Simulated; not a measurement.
```sh
dft run in.yaml --threads 8 --pin off --events-out ev --progress --plain --max-ram 19148MiB
```

```yaml
crystal:
  periodic: [false, false, false]
  atoms:
    - {symbol: Si, position_ang: [-0.986497, 0.333730, -1.518715]}
    - {symbol: H, position_ang: [-0.362668, 1.593671, -1.007212]}
    - {symbol: H, position_ang: [0.117120, -0.616357, -1.818954]}
    - {symbol: H, position_ang: [-1.674361, 0.678832, -2.791541]}
    - {symbol: C, position_ang: [-2.170724, -0.366634, -0.258859]}
    - {symbol: H, position_ang: [0.678642, 1.127873, 0.698779]}
    - {symbol: O, position_ang: [0.875309, 0.473007, 1.373160]}
    - {symbol: Si, position_ang: [2.356651, -0.250047, 1.327595]}
    - {symbol: H, position_ang: [-1.642767, -0.572340, 0.674486]}
    - {symbol: H, position_ang: [-2.979342, 0.337341, -0.050759]}
    - {symbol: H, position_ang: [-2.614110, -1.296920, -0.620697]}
    - {symbol: H, position_ang: [2.570048, -0.982807, 0.049782]}
    - {symbol: H, position_ang: [3.455348, 0.742612, 1.480894]}
    - {symbol: H, position_ang: [2.377149, -1.201859, 2.462042]}
basis:
  gaussian: {orbitals: def2-TZVPP}
hamiltonian: {xc: {name: B97M-V}}
```

Describe the molecule in this file.

It has 14 atoms: 1 carbon, 10 hydrogen, 1 oxygen and 2 silicon (CH10OSi2). Judged by distances it falls into 2 fragments: CH6Si, H4OSi. This geometry has C1 symmetry. Coordination: 2 Si tetrahedral; 1 C tetrahedral; 1 O bent.

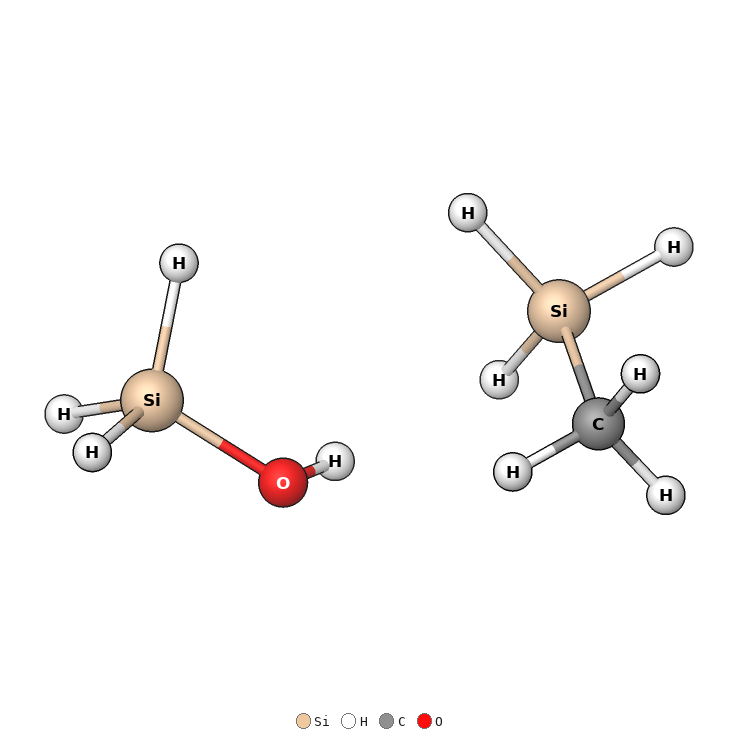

Time and hardware: the B97M-V/def2-TZVPP run behind this (14 atoms in its input) took 6 s of wall time on 8 threads of Arm Neoverse V1. The host was shared, and the program was a development build.
